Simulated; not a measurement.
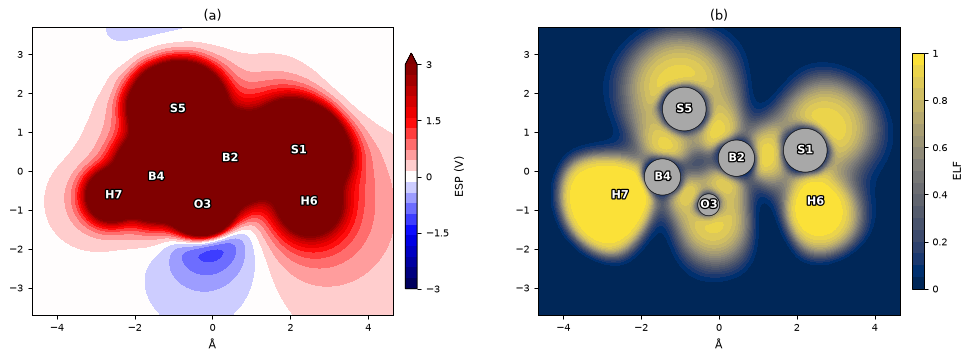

*B$_{2}$H$_{2}$OS$_{2}$ (SMILES SB1OBS1). (a) electrostatic potential; (b) ELF on the molecular plane. Grey discs cover the atomic cores in the ELF map.*

Geometry: PBE0-D4/def2-TZVP.

Computed with an electronic-structure code, RKS PBE0-D4/def2-TZVPP.

```xyz
7

S    -1.5947    0.7946    1.4025
B    -0.2119    0.3121    0.3895
O    -0.1814   -0.6973   -0.5714
B     1.1468   -0.3956   -0.8342
S     1.5014    0.9817    0.3210
H    -2.4325   -0.1208    0.8828
H     1.8336   -0.9425   -1.6360
```

**What does the map show?**

- Atoms in the plane: S, B, O and H.
- B–O (1.39 Å): the ELF peaks at about 0.90 between the atoms; a shared but strongly polarised pair.
- B–S (1.78 Å): the ELF peaks at about 0.95 between the atoms, as expected for a covalent bond.
- B–H (1.19 Å): the ELF climbs to about 1 towards the hydrogen, as it does in any bond to H; a covalent bond by its length.
- B–S (1.83 Å): the ELF peaks at about 0.90 between the atoms: localised, covalent bonding.
- S–H (1.35 Å): the ELF climbs to about 1 towards the hydrogen.
- The ELF also peaks beside O3, S1 and S5, away from the bonds: lone-pair regions.
- Outside the dense part of the molecule the potential is most negative (−1.1 V) near O3.

Timing: a run of the PBE0-D4/def2-TZVPP single point behind this (7 atoms in its input) took 3.5 s of wall time on 2 threads of Arm Neoverse V2. The command was `dft run in.yaml --threads 2 --pin off --events-out ev --progress --plain --max-ram 4352MiB`. The host was shared with other jobs. The program was a development build.
